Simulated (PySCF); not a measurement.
Input

```
{"job": {"kind": "nmr", "xc": "PBE0", "basis": "pcSseg-1"}, "charge": 0, "multiplicity": 1}
C      2.434156    -0.245862    -0.042638
C      1.695756    -0.649199     0.976595
O      0.362105    -0.775318     0.999525
Si    -0.790049    -0.350395    -0.098255
N     -2.153919    -0.926142     0.796265
O     -0.704306    -1.199541    -1.488580
Si    -0.641595     1.823153    -0.821172
H      1.994624     0.025860    -0.985659
H      3.502250    -0.183729     0.045315
H      2.139777    -0.932301     1.925676
H     -3.063624    -0.803218     0.385067
H     -2.194704    -0.718750     1.780026
H     -0.752884    -2.153852    -1.480855
H      0.087481     2.676488     0.129865
H      0.045038     1.983915    -2.108483
H     -1.967705     2.437834    -0.982609
```

Run with:

```sh
OMP_NUM_THREADS=1 python probes_run.py task.json out
```

Geometry: GFN2-xTB.

Level of theory: PBE0/pcSseg-1, SCF density, gas phase, non-relativistic (PySCF).

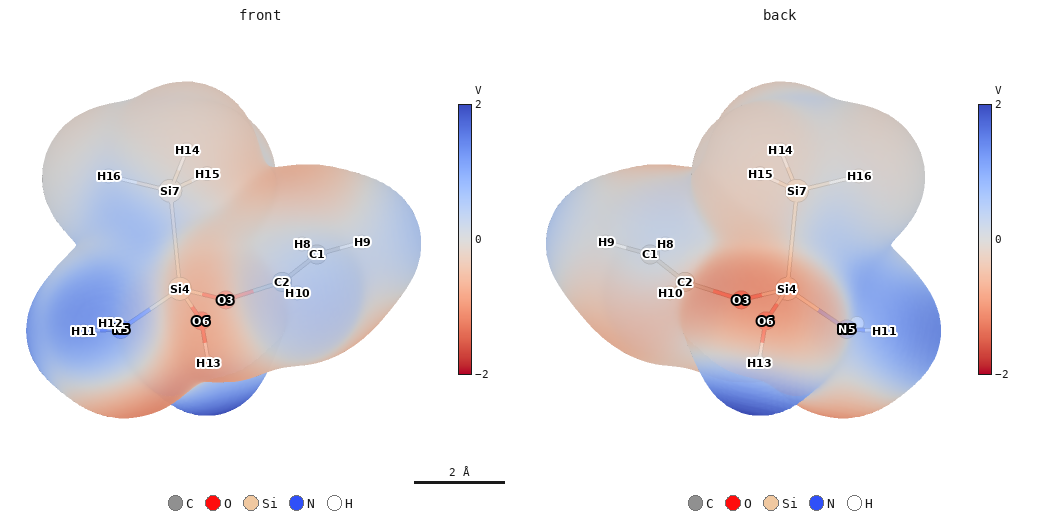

C2H9NO2Si2. The molecular electrostatic potential painted on the density surface at 0.001 e/bohr³, seen from the front and from behind; the colour scale runs from red (negative) to blue (positive).

Question: Describe the electrostatic potential map.

Answer: The most negative region (about −1.1 V, or −25 kcal/mol for a unit charge) lies over O6, the most positive (about +1.9 V, or +44 kcal/mol for a unit charge) over H13. O6 is a likely acceptor of a hydrogen bond.

Question: How polar is the molecule by this calculation?

Answer: Its dipole moment is 1.52 D.

Run time: the PBE0/pcSseg-1 NMR shielding run behind this (16 atoms in its input) took 32 s on one thread of Arm Neoverse V1, with a peak memory of 0.82 GiB. The host was shared, so the time is rough.
